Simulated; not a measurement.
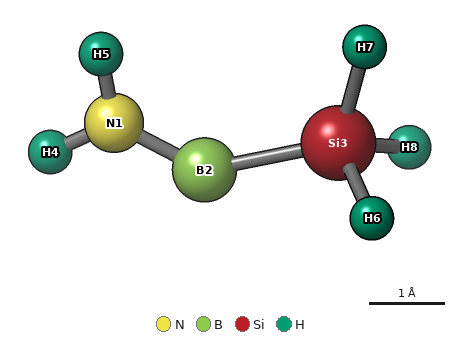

This is the input geometry for a relaxation of BSiNH5 (multiplicity 2). The picture is a ball-and-stick view, seen at a tilt.

These are results of UKS PBE0-D4/def2-TZVP, not measurements.

Input file:
```yaml
crystal:
  periodic: [false, false, false]
  atoms:
    - {symbol: N, position_ang: [-0.759700, 0.436750, -1.551520]}
    - {symbol: B, position_ang: [-0.775360, -0.030050, -0.268800]}
    - {symbol: Si, position_ang: [0.486340, -0.335560, 1.146070]}
    - {symbol: H, position_ang: [-1.576610, 0.518020, -2.142160]}
    - {symbol: H, position_ang: [0.068400, 0.750530, -2.048680]}
    - {symbol: H, position_ang: [0.143180, 0.462790, 2.339320]}
    - {symbol: H, position_ang: [1.934180, -0.051330, 0.960810]}
    - {symbol: H, position_ang: [0.479560, -1.751150, 1.564960]}
basis:
  gaussian: {orbitals: def2-TZVP}
magnetization: {spin_polarized: true, initial_magnetization: 1}
hamiltonian: {xc: pbe0, dispersion: d4}
relax: {f_tol: 0.005, max_steps: 200}
```

Command:
```bash
dft run in.yaml --threads 2 --pin off --events-out ev --progress --plain --max-ram 4352MiB
```

Q: What does the optimiser find from here?

A: Over 6 accepted moves (7 points after the start) the energy falls by 6.48 kJ/mol. The largest force component goes from 0.87 to 0.002 eV/Å. The line search rejected the trial step at point 3 of the run, counted from 0. The largest move after the best rigid fit is that of H7, 0.11 Å. By element the largest moves are H 0.11 Å, Si 0.04 Å, B 0.04 Å, N 0.01 Å. Some distances before and after: B2–Si3 1.920 → 1.985 Å, Si3–H6 1.476 → 1.489 Å, Si3–H7 1.487 → 1.498 Å, N1–B2 1.365 → 1.371 Å. Among the angles between lasting bonds that change: B2–Si3–H7 121.2° → 116.0°, H6–Si3–H7 102.9° → 107.4°, H4–N1–H5 110.4° → 112.8°.

History of the run:

| step | E − E(0), kJ/mol | largest force component, eV/Å | note |
| --- | --- | --- | --- |
| 0 | 0.00 | 0.8656 |  |
| 1 | -5.55 | 0.3179 |  |
| 2 | -6.28 | 0.1650 |  |
| 3 | -6.14 | 0.5675 | rejected |
| 4 | -6.40 | 0.0205 |  |
| 5 | -6.44 | 0.0515 |  |
| 6 | -6.47 | 0.0213 |  |
| 7 | -6.48 | 0.0020 |  |

Final geometry:

```xyz
8

N    -0.7524    0.4384   -1.5554
B    -0.8110   -0.0300   -0.2677
Si    0.5078   -0.3435    1.1828
H    -1.5629    0.5259   -2.1492
H     0.1016    0.7318   -2.0112
H     0.1202    0.4683    2.3689
H     1.9325   -0.0112    0.8596
H     0.4640   -1.7797    1.5723
```

After the run, drawn alike:

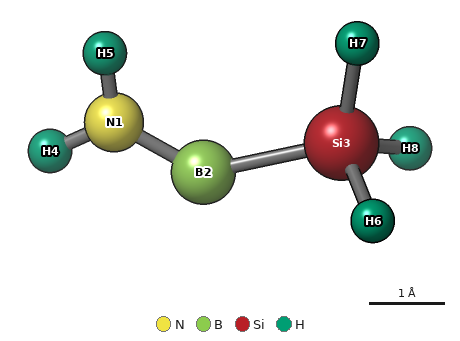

The PBE0-D4/def2-TZVP relaxation behind this (8 atoms in its input) needed 28 s of wall time on 2 threads of Intel Xeon Platinum 8259CL. The host was shared with other jobs. The program was a development build.
